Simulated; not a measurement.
# ZrMn2: a trial structure relaxed, part 3 of 3

Aim: relax ZrMn2 from this start, rutile type (P4_2/mnm, No. 136), and see where it ends.

DFT PBE, scalar-relativistic, plane waves, PAW. Earlier steps stand in the parts before.

## Step 4: Full relaxation

input.yaml reads:

```yaml
crystal:
  lattice:
    - [4.8693493592, 0.0, 0.0]
    - [0.0, 4.8693493592, 0.0]
    - [0.0, 0.0, 5.0596732815]
  atoms:
    - { symbol: Zr, position: [0.0, 0.0, 0.0], spin: -0.35 }
    - { symbol: Zr, position: [0.5, 0.5, 0.5], spin: -0.35 }
    - { symbol: Mn, position: [0.3356139274, 0.3356139274, 0.0], spin: 2.9 }
    - { symbol: Mn, position: [0.1643860726, 0.8356139274, 0.5], spin: 2.9 }
    - { symbol: Mn, position: [0.6643860726, 0.6643860726, 0.0], spin: 2.9 }
    - { symbol: Mn, position: [0.8356139274, 0.1643860726, 0.5], spin: 2.9 }
basis:
  ecutwfc: 420
kpoints:
  mp_grid: { grid: [8, 8, 8] }
hamiltonian:
  xc: pbe
scf:
  occupations: { method: gaussian, width: 0.1 }
output:
  forces: true
  stress: true
  eigenvalues: true
  populations: true
  write_density: true
  write_potential: true
  elf: true
  volumetric_format: npy
magnetization:
  spin_polarized: true
relax:
  adjacent_minimum: "off"
  f_tol: 0.01
  max_steps: 80
  cell: { stress_tol: 0.05 }
```

Run with:

```
$ dft run input.yaml --threads 1 --pin off --max-ram 2560MiB --backend cpu --events-out ev --progress --plain --runs-dir out
```

Output:

```text
Warning: RAYON_NUM_THREADS=1 ignored (pool sized by the plan → 1); use --threads N
Engine: dft, x86_64-unknown-linux-gnu
Pseudopotentials: kind: paw
Pseudopotential: Zr, paw, valence charge 12, recommended cutoff 420 eV (normal), Zr.paw
Pseudopotential: Mn, paw, valence charge 15, recommended cutoff 420 eV (normal), Mn.paw
Functional definition: PBE
  parameter kappa = 0.804
  parameter beta = 0.06672455060314922
  exchange = pbe_x(kappa = kappa, mu = beta*pi^2/3)
  correlation = pbe_c(beta = beta)
Crystal: 6 atoms, lattice volume = 119.968 Å³
Basis set: ecut = 420 eV, 2357 PW (Γ), exchange–correlation on 72×72×72 points (8 copies of the dense FFT grid, shifted against one another)
Bands: 58, of which v1, the nominal top of the filled ones, is band 42 counted from 1 (41 counted from 0)
Symmetry: 16 space group operations
Space group: P42/mnm (ITA 136), of the structure as read, at distance tolerance 4.9e-5 Å
Magnetic group: BNS 136.495 (UNI 1155), of the structure as read, at distance tolerance 4.9e-5 Å
k-points: 75 of 512
Non-local potential: Zr, projectors of the file, l = 0: 3, l = 1: 2, l = 2: 2, l = 3: 2
Non-local potential: Mn, projectors of the file, l = 0: 3, l = 1: 2, l = 2: 3, l = 3: 1
PAW form: soft (Blöchl's): semilocal exchange-correlation on the pseudo side does not see the compensation charge
PAW one-centre angular grid: Zr, 590 points (default); XC on 64 Gauss nodes
PAW one-centre angular grid: Mn, 590 points (default); XC on 64 Gauss nodes
Initial density: superposition of atomic densities (chi_scale 0.1, normalization cell)
Starting moments: Σ|m| = 12.3 μB on 6 of 6 sites
Initial wavefunctions: pseudopotential atomic-orbital guess
Functional: x = pbe(κ = 0.804, μ = 0.2195149727645171), c = pbe(β = 0.06672455060314922)
iter 1 solved again at ethr=2.01e-3 eV; its pass at ethr=3.10e-3 eV (dr2=1.69e0 eV) is discarded
SCF iter   1: F=—  HF=-23950.738232 eV  |F-HF|=—  |Δ(HF+E_count)|=         —  Δρ=3.23e-2 (↑2.03e-2 ↓3.23e-2)  dr2=1.71e0  dr2_m=4.48e-1  M=10.689 μB ∫|m|=12.211 μB  β_m=0.30  ethr=2.01e-3  ⟨swp⟩=1.0  Hψ=35798  notcnv=0
Mixer restart at iter 1: flushing history
preconditioner: auto → Kerker (q_TF=auto, 2.571 Å⁻¹)  [metal: Δε(μ)=0.008 eV  Ē_g=4.100 eV  σ=0.100 eV  W_gap=0.05  n_scr=28 (ndim 8)  ℏωp=20.3 eV  f_vac=0.000  D(μ)=6.11/eV (n_scr^D=56)]
spin=Collinear: Kerker preconditioning applied to the charge; magnetization (m = ρ↑ − ρ↓) channel mixes plain (no charge-response kernel on spin).
SCF iter   2: F=—  HF=-23952.348698 eV  |F-HF|=—  |Δ(HF+E_count)|=    1.61e0  Δρ=2.36e-2 (↑2.09e-2 ↓2.36e-2)  dr2=1.44e0  dr2_m=2.94e-1  M=10.702 μB ∫|m|=12.417 μB  β_m=0.65  ethr=2.01e-3  ⟨swp⟩=1.9  Hψ=9385  notcnv=0  defer=1
SCF iter   3: F=—  HF=-23955.000765 eV  |F-HF|=—  |Δ(HF+E_count)|=    2.65e0  Δρ=1.42e-2 (↑1.42e-2 ↓1.24e-2)  dr2=9.38e-1  dr2_m=5.75e-2  M=10.536 μB ∫|m|=12.644 μB  β_m=0.82  ethr=1.71e-3  ⟨swp⟩=2.8  Hψ=13587  notcnv=0  defer=18
SCF iter   4: F=—  HF=-23955.704701 eV  |F-HF|=—  |Δ(HF+E_count)|=   7.04e-1  Δρ=4.69e-3 (↑4.69e-3 ↓3.66e-3)  dr2=1.32e-1  dr2_m=2.08e-3  M=10.213 μB ∫|m|=12.859 μB  β_m=0.87  ethr=1.12e-3  ⟨swp⟩=2.4  Hψ=14658  notcnv=0  defer=618
SCF iter   5: F=—  HF=-23955.684106 eV  |F-HF|=—  |Δ(HF+E_count)|=         —  Δρ=4.18e-3 (↑4.01e-3 ↓4.18e-3)  dr2=6.72e-2  dr2_m=4.71e-4  M=10.113 μB ∫|m|=12.930 μB  β_m=0.87  ethr=1.58e-4  ⟨swp⟩=2.0  Hψ=13225  notcnv=0  defer=771
Mixer restart at iter 5: flushing history
SCF iter   6: F=—  HF=-23955.710216 eV  |F-HF|=—  |Δ(HF+E_count)|=   2.61e-2  Δρ=6.73e-3 (↑6.73e-3 ↓1.23e-3)  dr2=3.12e-2  dr2_m=1.39e-2  M=10.236 μB ∫|m|=13.115 μB  β_m=0.64  ethr=8.00e-5  ⟨swp⟩=2.0  Hψ=16303  notcnv=0  defer=779
SCF iter   7: F=—  HF=-23955.695114 eV  |F-HF|=—  |Δ(HF+E_count)|=   1.51e-2  Δρ=1.56e-3 (↑5.54e-4 ↓1.56e-3)  dr2=3.12e-3  dr2_m=1.01e-3  M=10.191 μB ∫|m|=13.055 μB  β_m=0.84  ethr=3.71e-5  ⟨swp⟩=2.0  Hψ=15889  notcnv=0  defer=783
SCF iter   8: F=—  HF=-23955.695022 eV  |F-HF|=—  |Δ(HF+E_count)|=   9.19e-5  Δρ=1.15e-3 (↑1.15e-3 ↓5.47e-4)  dr2=2.93e-3  dr2_m=1.15e-4  M=10.226 μB ∫|m|=13.111 μB  β_m=0.92  ethr=3.72e-6  ⟨swp⟩=2.1  Hψ=12074  notcnv=0  defer=781
SCF iter   9: F=—  HF=-23955.695286 eV  |F-HF|=—  |Δ(HF+E_count)|=   2.63e-4  Δρ=4.27e-4 (↑4.27e-4 ↓1.76e-4)  dr2=3.80e-4  dr2_m=1.94e-5  M=10.216 μB ∫|m|=13.096 μB  β_m=0.96  ethr=3.49e-6  ⟨swp⟩=2.0  Hψ=10965  notcnv=0  defer=780
SCF iter  10: F=—  HF=-23955.695260 eV  |F-HF|=—  |Δ(HF+E_count)|=   2.50e-5  Δρ=4.69e-5 (↑4.69e-5 ↓1.94e-5)  dr2=4.11e-6  dr2_m=2.65e-7  M=10.212 μB ∫|m|=13.092 μB  β_m=0.98  ethr=4.52e-7  ⟨swp⟩=2.0  Hψ=11225  notcnv=0  defer=781
SCF iter  11: F=—  HF=-23955.695261 eV  |F-HF|=—  |Δ(HF+E_count)|=   2.55e-7  Δρ=4.53e-6 (↑3.48e-6 ↓4.53e-6)  dr2=8.64e-8  dr2_m=5.22e-9  M=10.212 μB ∫|m|=13.091 μB  β_m=0.99  ethr=4.89e-9  ⟨swp⟩=2.0  Hψ=12648  notcnv=0  defer=781
SCF iter  12: F=—  HF=-23955.695261 eV  |F-HF|=—  |Δ(HF+E_count)|=   5.06e-8  Δρ=2.68e-6 (↑9.61e-7 ↓2.68e-6)  dr2=1.98e-8  dr2_m=1.82e-9  M=10.212 μB ∫|m|=13.091 μB  β_m=1.00  ethr=1.03e-10  ⟨swp⟩=2.0  Hψ=12374  notcnv=0  defer=781
SCF iter  13: F=-23955.695261 eV  HF=-23955.695261 eV  |F-HF|=3.86e-10  |Δ(HF+E_count)|=   4.81e-9  Δρ=4.93e-7 (↑3.71e-7 ↓4.93e-7)  dr2=8.17e-10  dr2_m=2.16e-11  M=10.212 μB ∫|m|=13.091 μB  ethr=2.36e-11  ⟨swp⟩=10.1  Hψ=49856  notcnv=0
SCF 1 converged in 13 iterations: F = -23955.695261 eV  dr2 = 8.17e-10
relax step   1: F+E_penalty+E_count = -23955.69526080 eV  Δ(F+E_penalty+E_count) = +0.000e0 eV  max|allowed force component| = 2.266e-2 eV/Å  Δτ_max = 0.0000 Å  P = +0.394 GPa  Ω = 119.968 Å³  (13 SCF iters, dr2 threshold 1.00e-7 eV, accepted)
[... 16 lines left out ...]
relax step   2: F+E_penalty+E_count = -23955.69655079 eV  Δ(F+E_penalty+E_count) = -1.290e-3 eV  max|allowed force component| = 2.006e-2 eV/Å  Δτ_max = 0.0005 Å  P = +0.227 GPa  Ω = 120.379 Å³  energy of the carried Pulay correction = -9.160e-5 eV  (7 SCF iters, dr2 threshold 6.00e-7 eV, accepted)
[... 12 lines left out ...]
relax step   3: F+E_penalty+E_count = -23955.69749145 eV  Δ(F+E_penalty+E_count) = -9.407e-4 eV  max|allowed force component| = 4.599e-3 eV/Å  Δτ_max = 0.0030 Å  P = +0.103 GPa  Ω = 120.873 Å³  energy of the carried Pulay correction = -2.011e-4 eV  (7 SCF iters, dr2 threshold 3.46e-7 eV, accepted)
[... 12 lines left out ...]
relax step   4: F+E_penalty+E_count = -23955.69751333 eV  Δ(F+E_penalty+E_count) = -2.188e-5 eV  max|allowed force component| = 3.973e-3 eV/Å  Δτ_max = 0.0003 Å  P = -0.086 GPa  Ω = 121.225 Å³  energy of the carried Pulay correction = -2.789e-4 eV  (7 SCF iters, dr2 threshold 1.50e-7 eV, accepted)
[... 12 lines left out ...]
relax step   5: F+E_penalty+E_count = -23955.69760496 eV  Δ(F+E_penalty+E_count) = -9.163e-5 eV  max|allowed force component| = 6.831e-3 eV/Å  Δτ_max = 0.0007 Å  P = +0.001 GPa  Ω = 121.047 Å³  energy of the carried Pulay correction = -2.395e-4 eV  (7 SCF iters, dr2 threshold 5.31e-8 eV, accepted)
[... 13 lines left out ...]
relax step   6: F+E_penalty+E_count = -23955.69785234 eV  Δ(F+E_penalty+E_count) = -2.474e-4 eV  max|allowed force component| = 6.889e-3 eV/Å  Δτ_max = 0.0000 Å  P = +0.001 GPa  Ω = 121.047 Å³  stress off target by 2.08e-2 GPa  SCF on the basis re-selected at this cell (its energy is not comparable with the rows above)  (8 SCF iters)
basis re-selected at this cell: Δ(F+E_penalty+E_count) = -2.474e-4 eV, ΔP = -0.000 GPa vs the last step (what re-selecting the basis moved, of the pressure what is left beyond the Pulay correction that the steps carried, after the strain that the cell walked since its last selection, with what the two solves' SCF thresholds leave and, on support functions, any second-order correction that the steps lacked; it is no measure of the basis error at this ecutwfc). This SCF's stress stands 2.08e-2 GPa from its target on what of the cell is left free (relax.cell.stress_tol is 5.00e-2 GPa) and its largest allowed force component is 6.89e-3 eV/Å (relax.f_tol is 1.00e-2 eV/Å): within both
SCF converged after 8 iterations
Magnetization: 10.3396 μB (47.1698 up, 36.8302 down)
Absolute magnetization: 13.3010 μB (∫|ρ↑−ρ↓|, with the PAW one-centre terms)
Spin contamination: 0.9761 ħ² per cell (⟨S²⟩ above its minimum at these occupations)
Per-site moments (μB) at R_I (Å): [(-0.3273777595845101, 0.957691746336107), (-0.32737775958451004, 0.9576917463361064), (2.7146122766176033, 0.9411839712760178), (2.714612276617604, 0.9411839712760194), (2.714612276617602, 0.9411839712760178), (2.7146122766176037, 0.9411839712760194)]
Free energy (F): -23955.697852 eV
Harris-Foulkes:  -23955.697852 eV  (|F-HF|=4.73e-11)
Internal energy: -23955.670714 eV  (E = F + TS)
E sigma→0 (E₀):  -23955.684283 eV
Entropy (-TS):   -0.027139 eV (-4.523 meV/atom)
Fermi energy:    11.710202 eV
--- Per-component energies (eV) ---
  E_band       = -1366.273863
  E_kinetic    = 1890.544478
  E_local      = -10886.788739  (includes V_loc(G=0)·N_el)
  E_nonlocal   = 1154.358660
  E_hartree    = 4409.041550
  E_xc         = -771.781822
  E_vxc        = -955.466457  (∫ρ·V_xc dr)
  E_paw        = -11127.077675  (= ΣΔE_a)
  E_vpaw       = -1387.004252  (= ΣTr[D̂ρ^β])
  E_aug_tail   = 0.000011  (compensation charges beyond the density's cutoff)
  E_ewald      = -8623.967178
  E_smearing   = -0.027139  (= −TS)
  E_closure    = -0.000000  (closes the sum)
  Σ components = -23955.697852   (vs F -23955.697852, Δ=0.00e0)
--- Forces (eV/Å), atoms counted from 1 ---
  atom   1  Zr     0.00000000    -0.00000000     0.00000000
  atom   2  Zr    -0.00000000    -0.00000000    -0.00000000
  atom   3  Mn    -0.00688880    -0.00688880     0.00000000
  atom   4  Mn     0.00688880    -0.00688880    -0.00000000
  atom   5  Mn     0.00688880     0.00688880    -0.00000000
  atom   6  Mn    -0.00688880     0.00688880     0.00000000
  max |Σ_I F_I| component: 2.78e-17 eV/Å
--- Stress (GPa, compression-positive) ---
       -0.008651      -0.000000       0.000000
       -0.000000      -0.008651       0.000000
        0.000000       0.000000       0.020766
  P = ⅓ Tr σ = 0.0012 GPa (0.012 kbar)
--- Band table (eV; the first three rows and the last of 150) ---
  k-point 0 ↑: bands = ["-68.5359", "-68.5348", "-68.4726", "-68.4726", "-37.4904", "-37.4246", "-37.4103", "-37.4103", "-37.3705", "-37.3659", "-37.3636", "-37.3522", "-37.3087", "-37.3087", "-36.9410", "-36.9410", "-36.4774", "-36.4087", "-14.7762", "-14.7762", "-14.6445", "-14.6351", "-14.5987", "-14.5987", "5.8895", "7.8931", "8.4646", "8.9764", "8.9764", "8.9890", "9.0572", "9.0573", "9.1802", "9.1802", "9.4900", "9.5705", "9.6070", "10.0238", "10.3602", "10.3602", "10.3746", "10.5548", "10.6901", "10.6901", "11.1421", "11.1421", "12.2740", "12.5990", "12.5990", "12.6745", "12.9733", "13.3753", "14.2298", "14.2298", "14.4808", "15.0121", "15.2942", "15.2942"]
[... 3 lines left out ...]
--- Relaxed structure (5 steps of the walk, 5 accepted, 1 SCFs on fresh bases) ---
  F+E_penalty+E_count = -23955.69785234 eV   max|allowed force component| = 6.889e-3 eV/Å   (the final SCF, on the basis selected at the relaxed cell)
  cell:  # Å, volume = 121.0469 Å³
    - [4.896722968908251, 0.0, 0.0]
    - [0.0, 4.896722968908251, 0.0]
    - [0.0, 0.0, 5.048270306054977]
  atoms:
    - { symbol: Zr, position: [1.0205182644856077e-20, 3.0615547934569496e-20, 0.0] }
    - { symbol: Zr, position: [0.49999999999999994, 0.49999999999999994, 0.5] }
    - { symbol: Mn, position: [0.3352596283556433, 0.3352596283556433, 0.0] }
    - { symbol: Mn, position: [0.16474037164435665, 0.835259628355643, 0.5] }
    - { symbol: Mn, position: [0.6647403716443565, 0.6647403716443565, 0.0] }
    - { symbol: Mn, position: [0.835259628355643, 0.16474037164435665, 0.5] }
--- Löwdin populations: 6 sites ---
  site symbol       q [e]    m [muB]
     0     Zr     12.1702    -0.9318
     1     Zr     12.1702    -0.9318
     2     Mn     14.7460     3.0844
     3     Mn     14.7460     3.0844
     4     Mn     14.7460     3.0844
     5     Mn     14.7460     3.0844
  spilling = 0.008043 (of n_electrons = 84.000000)
```

Run time: 4.6 min. Hardware: 1 thread of INTEL XEON PLATINUM 8581C at 2.10GHz (Emerald Rapids), shared host; peak memory 1 GiB.

Relaxation path:

| step | E - E(step 1) (eV/cell) | largest force component (eV/Å) | pressure (GPa) | volume (Å³) |
| --- | --- | --- | --- | --- |
| 1 | 0.0000 | 0.0227 | 0.39 | 119.97 |
| 2 | -0.0013 | 0.0201 | 0.23 | 120.38 |
| 3 | -0.0022 | 0.0046 | 0.10 | 120.87 |
| 4 | -0.0023 | 0.0040 | -0.09 | 121.23 |
| 5 | -0.0023 | 0.0068 | 0.00 | 121.05 |
| 6 | -0.0026 | 0.0069 | 0.00 | 121.05 |

Step 1 is the start. Step 6 repeats the geometry before it on a plane-wave basis chosen anew for that cell, so its energy need not be comparable with the rows above.

|  | before | after | change |
| --- | --- | --- | --- |
| a (Å) | 4.869 | 4.897 | +0.6 % |
| b (Å) | 4.869 | 4.897 | +0.6 % |
| c (Å) | 5.060 | 5.048 | -0.2 % |
| volume (Å³/atom) | 19.99 | 20.17 | +0.9 % |
| shortest distance (Å) | 2.264 | 2.282 | +0.8 % |
| space group (0.01 Å) | P4_2/mnm | P4_2/mnm | same |

Forces and stress were held to the start's 16 operations: a distortion of lower symmetry was not tested.

Per atom:

```tsv
atom	moment in the atom's sphere (μB)	Löwdin electrons
Zr1	-0.33	12.17
Zr2	-0.33	12.17
Mn3	2.71	14.75
Mn4	2.71	14.75
Mn5	2.71	14.75
Mn6	2.71	14.75
```

The Löwdin counts miss 0.68 of the 84 electrons, which the atomic orbitals do not span, so they are no charges.

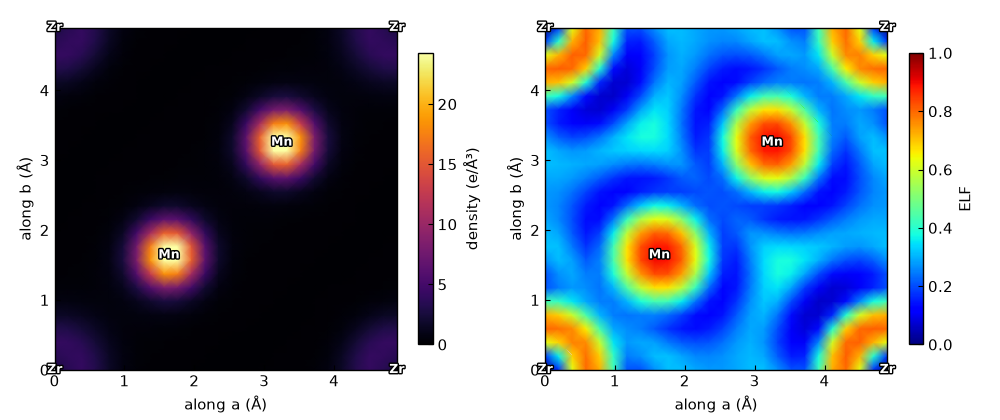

Density (left) and ELF (right) in a lattice plane of the grid's cell (edges 4.90 and 4.90 Å, at 0.000 of the third edge), which holds Zr and Mn. Only atoms in the plane are labelled; the density scale stops at 24.25 e/Å³. Both are smooth fields of the valence electrons: close to the nuclei they are not physical.

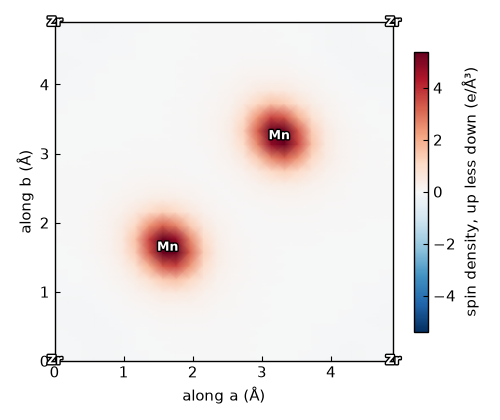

Spin density in a lattice plane of the grid's cell (edges 4.90 and 4.90 Å, at 0.000 of the third edge), which holds Zr and Mn.

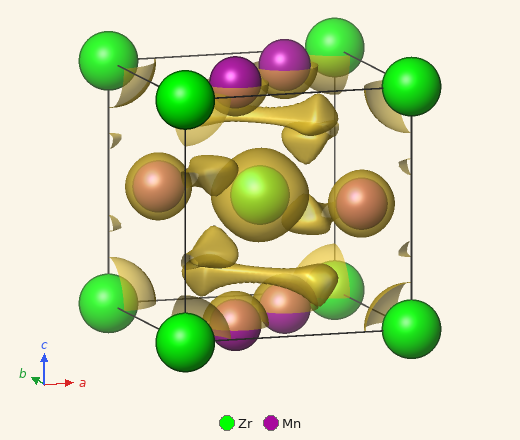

Surface of ELF = 0.41, drawn in one cell.

Maxima of ELF outside the ion cores: 0.47 between the atoms, 1.8 Å from Mn.

## Step 5: Results

This closing draws on all 3 parts. Changes of volume or cell count from the first structure of part 1.

Formation energies count from the elements, computed with the same settings in runs not shown here.

| quantity | value |
| --- | --- |
| cell | a = 4.897 Å, b = 4.897 Å, c = 5.048 Å, α = 90.00°, β = 90.00°, γ = 90.00° |
| space group | P4_2/mnm (No. 136) |
| volume | 20.17 Å³/atom |
| gap on the mesh | none (metal) |
| formation energy from the elements | +1.237 eV/atom |
| largest moment | 2.71 μB |

What this shows: The space group stayed P4_2/mnm, and from the first guess the volume went from 14.85 to 20.17 Å³/atom. The formation energy of +1.24 eV/atom is positive, so the elements lie lower than this structure; another structure of the compound can lie lower.
